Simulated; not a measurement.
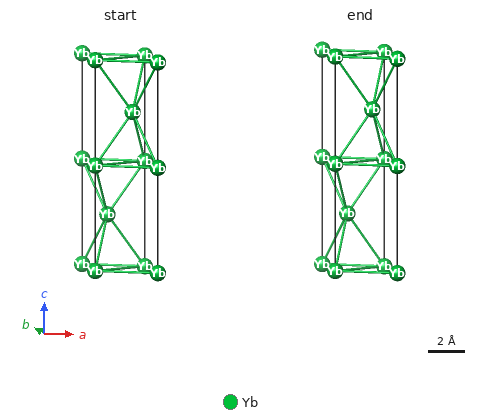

The structure of crystalline Yb (built on the dhcp type) before (left) and after (right) a relaxation, at one scale.

A ball-and-stick model of the cell of the calculation, seen slightly off an axis.

Level of theory: DFT r2SCAN, scalar-relativistic, plane waves, PAW. Settings: plane-wave cutoff 600 eV; k-point mesh 14 × 14 × 4; occupations gaussian; smearing width 0.05 eV; no spin polarisation; cell relaxed at fixed volume; force threshold 0.02 eV/Å; at most 40 steps.

Describe what moved and what it gained.

Answer. The atoms keep their places relative to the cell (all moves are under 0.005 Å). The drawn cell changes at constant volume: a = b 3.717 → 3.686 Å (−0.8 %), c 11.932 → 12.135 Å (+1.7 %). Some distances before and after: Yb–Yb 3.717 → 3.686 Å, Yb–Yb 3.675 → 3.706 Å. The space group stays P6_3/mmc (No. 194). After 2 accepted moves (3 points after the start) the energy has fallen by 6.9 meV per cell of the calculation. All forces vanish by symmetry, so only the cell relaxes. Pressure: −0.37 GPa at the start and −0.37 GPa at the end. At 1 point the geometry stayed and the basis and grid were re-selected for the new cell (energy shift of less than 0.05 meV per cell of the calculation at most each time). The run took of the order of 6 core-minutes on a shared host.

Limits of the set-up: 4f states are treated without a Hubbard U.
